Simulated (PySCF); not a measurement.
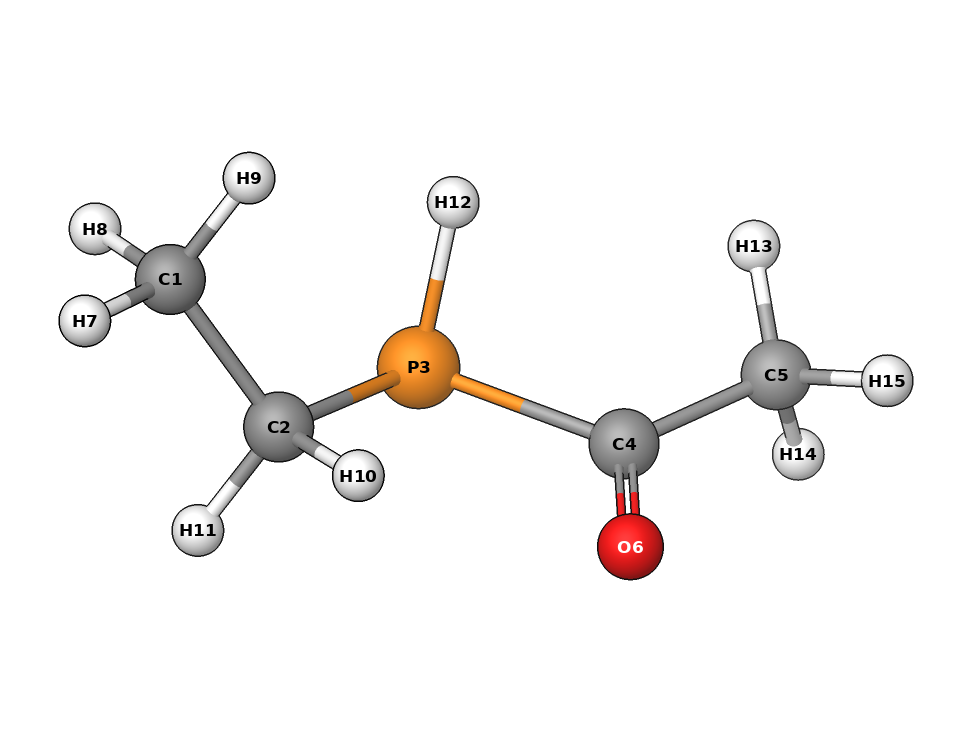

Computed geometry: GFN2-xTB optimisation. No frequency run is at hand to confirm it as a minimum. Electric field gradients from the ground-state density, B3LYP/pcJ-1 (PySCF 2.14.0), non-relativistic apart from any core potentials.

Give the largest field-gradient component, the quadrupole coupling constant and the asymmetry for 17O at O6 (Q = −25.6 mb).

```json
{"atom": "O6", "V_zz (a.u.)": "−1.841", "e²qQ/h (MHz)": "11.07", "η": "0.49"}
```

The geometry is semi-empirical. Around P such bond lengths and angles can be off by a tenth of an ångström or more and by several degrees, and values that hang on the shape move with them.

Cost: the B3LYP/pcJ-1 indirect spin-spin coupling run behind this (15 atoms in its input) took 54 s of wall time on one thread of Arm Neoverse V2, with a peak memory of 1 GiB. The host was shared, so the time is rough.
